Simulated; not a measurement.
# Unstable phonons of CdF₂

CdF₂, trigonal, space group P3̄m1 (No. 164); a = 3.454 Å and c = 3.904 Å. The phonons were computed with LDA by linear response on a 3 × 3 × 4 mesh of wavevectors (a plane-wave cutoff of 420 eV and 9 × 9 × 8 k-points), at the computed lattice constants.

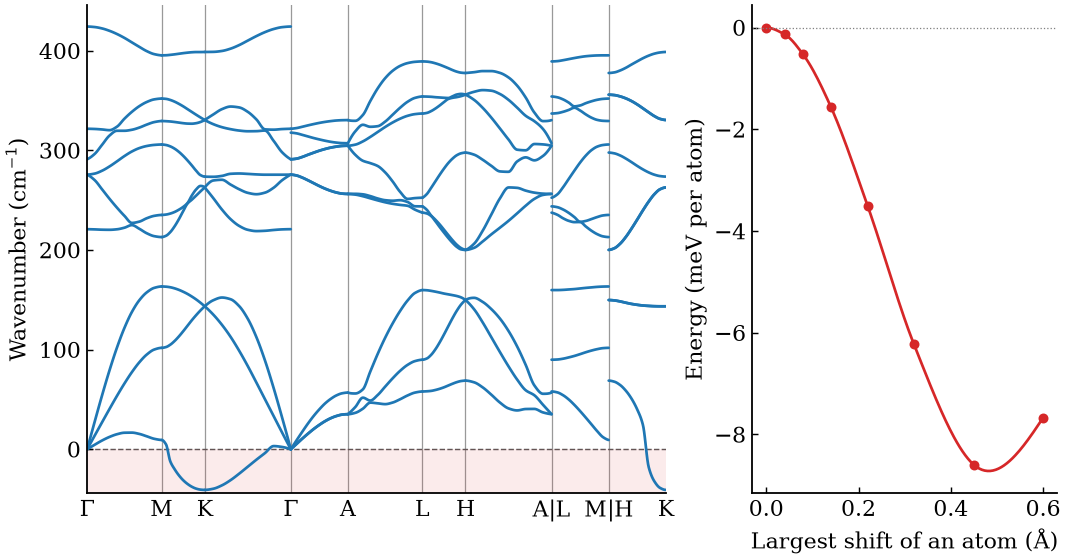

Imaginary frequencies are drawn below zero, as usual. One branch dips below zero; the softest mode has 40.8i cm⁻¹, at K. In the harmonic approximation the energy therefore falls when the atoms are displaced along that mode, so this structure of CdF₂ isn't a minimum of the energy with LDA. In it Cd has 91 % of the kinetic energy. The right-hand panel shows the energy as the atoms are moved along this pattern in the fixed cell: it falls to −8.6 meV per atom at a shift of about 0.45 Å and then rises again, one side of a double well. Interpolated over the whole Brillouin zone, roughly 2 % of the modes are imaginary. Whether the structure survives at higher temperature isn't settled by this: that takes anharmonic calculations.

This is a hypothetical crystal: its structure was drawn up for calculations, not measured.

The run (DFPT phonons, LDA, CdF2, 3 atoms, k-mesh 9×9×8, cutoff 420 eV, q-mesh 3×3×4) took 3.8 min on 4 threads of Arm Neoverse V2, shared host.
